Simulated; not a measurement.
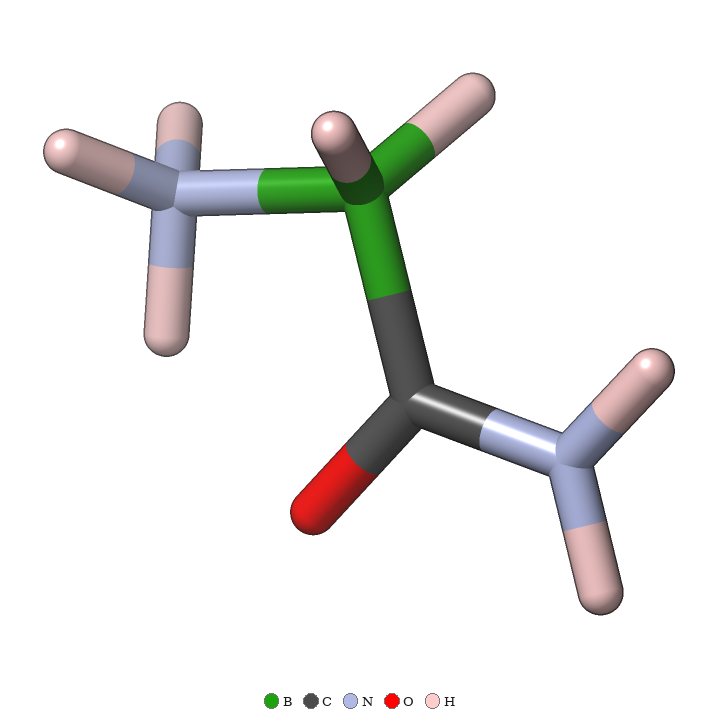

Starting geometry of the run.

The calculation was set up as follows.

```yaml
crystal:
  periodic: [false, false, false]
  atoms:
    - {symbol: B, position_ang: [-0.726172, -0.352197, 0.008814]}
    - {symbol: C, position_ang: [0.668843, 0.277389, -0.515667]}
    - {symbol: N, position_ang: [-0.541991, -0.149370, 1.595842]}
    - {symbol: N, position_ang: [0.944627, 0.300588, -1.831397]}
    - {symbol: O, position_ang: [1.484035, 0.740705, 0.297914]}
    - {symbol: H, position_ang: [-1.685562, 0.281616, -0.370881]}
    - {symbol: H, position_ang: [-0.824869, -1.532607, -0.242081]}
    - {symbol: H, position_ang: [-1.237458, 0.453555, 2.016344]}
    - {symbol: H, position_ang: [-0.505399, -1.015659, 2.117785]}
    - {symbol: H, position_ang: [1.811550, 0.695713, -2.155942]}
    - {symbol: H, position_ang: [0.291891, -0.072200, -2.495637]}
    - {symbol: H, position_ang: [0.397606, 0.317365, 1.608905]}
basis:
  gaussian: {orbitals: "6-31G*"}
hamiltonian: {xc: {name: revPBE}, dispersion: d3bjatm}
md: {timestep: 1 fs, n_steps: 50, ensemble: nvt_langevin, temperature: 700, initial_velocities: maxwell_boltzmann, friction: 0.01, seed: 848}
```

It was started with:

```sh
dft run in.yaml --threads 4 --pin off --events-out ev --progress --plain --max-ram 10444MiB
```

Output (its end):

```
mean field -6852.68205756 eV, -251.8314207005 hartree, gradient 3.3e-5 eV, S^2 0.000000; 1 other end points of the search recorded, 0 dependent functions left out
the calculation of the forces begins
reference -6852.68209039 eV, -251.8314219071 hartree; 20, 20 occupied and 69, 69 virtual orbitals, 1119 factors
md step    50: t =    50.00 fs  T =   655.9 K  F+E_penalty+E_count = -6853.25590434 eV  E_kin = 1.017334 eV  (30 SCF iters, 3 dispersion substeps)
Total energy: -6853.25593717 eV, -251.8525103873 hartree
Atom 0 at    -0.582739    -0.603990     0.226151 Å, force     0.723586    -1.363551     0.458757 eV/Å
Atom 1 at     0.663687     0.210033    -0.465545 Å, force     1.119270     1.416707     1.714454 eV/Å
Atom 2 at    -0.694788     0.268261     1.682929 Å, force     0.198859     2.201313    -2.441908 eV/Å
Atom 3 at     0.890376     0.395552    -1.777686 Å, force    -1.769770    -0.904893    -2.037916 eV/Å
Atom 4 at     1.555641     0.777251     0.267649 Å, force    -0.867229    -0.769822     0.591838 eV/Å
Atom 5 at    -1.627771    -0.715815    -0.432489 Å, force     0.224251     0.369908     0.508088 eV/Å
Atom 6 at    -0.140582    -1.792328     0.599524 Å, force    -0.490634     1.379872    -0.483505 eV/Å
Atom 7 at    -1.305315     1.113064     1.481678 Å, force     0.201721    -1.168631     0.642482 eV/Å
Atom 8 at    -0.979888    -0.214483     2.521186 Å, force    -0.095165    -0.226325     0.552141 eV/Å
Atom 9 at     1.740733     0.824334    -2.063251 Å, force     1.040348     0.750516     0.037310 eV/Å
Atom 10 at     0.134472     0.484486    -2.465693 Å, force     0.057152    -0.575252     0.275372 eV/Å
Atom 11 at     0.278522     0.739430     1.706105 Å, force    -0.342388    -1.109841     0.182886 eV/Å
Dipole moment:    -0.504811     0.474911     0.217995 e Å
```

Self-consistency was reached.

The calculation behind this (12 atoms in its input) needed 35 s (wall time) on 4 threads of AMD EPYC 7B13. The host was shared with other jobs. The program was a development build.
